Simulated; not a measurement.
# WGe₂N₄ bilayer: electron bands

WGe₂N₄ bilayer, a = 2.997 Å in the plane. The bands below were computed with PBE (a plane-wave cutoff of 420 eV and 18 × 18 × 1 k-points). Zero is the top of the valence band.

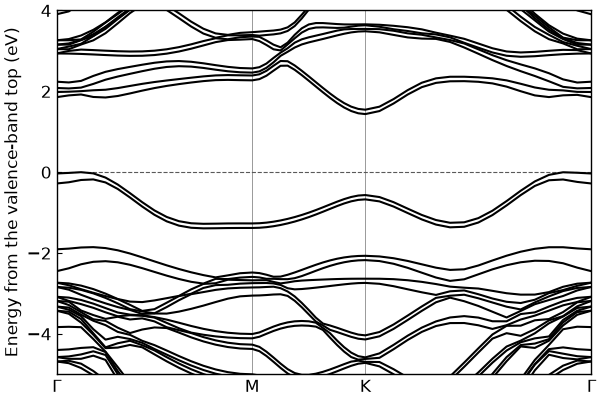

On the lines shown, the highest filled state is between Γ and M (about 13 % of the way from Γ), the lowest empty one at K. The gap between them is 1.44 eV and indirect; the smallest vertical gap is 1.89 eV, at Γ. Another maximum, between Γ and K (about 12 % of the way from Γ), lies only 2 meV lower. The top valence bands (2 of them) reach down to −1.4 eV. PBE as a rule gives too small a gap, so the measured one is probably larger. Spin–orbit coupling is left out.

| point | highest filled (eV) | lowest empty (eV) | difference (eV) |
| --- | --- | --- | --- |
| Γ | −0.03 | 1.86 | 1.89 |
| M | −1.27 | 2.27 | 3.54 |
| K | −0.57 | 1.44 | 2.00 |

Cost of the run (SCF, bands and DOS, PBE-D3(BJ), Ge2WN4, 14 atoms, k-mesh 18×18×1, cutoff 420 eV): 28 s of wall time on 8 threads of Intel Xeon Platinum 8581C at 2.10GHz (Emerald Rapids), shared host.
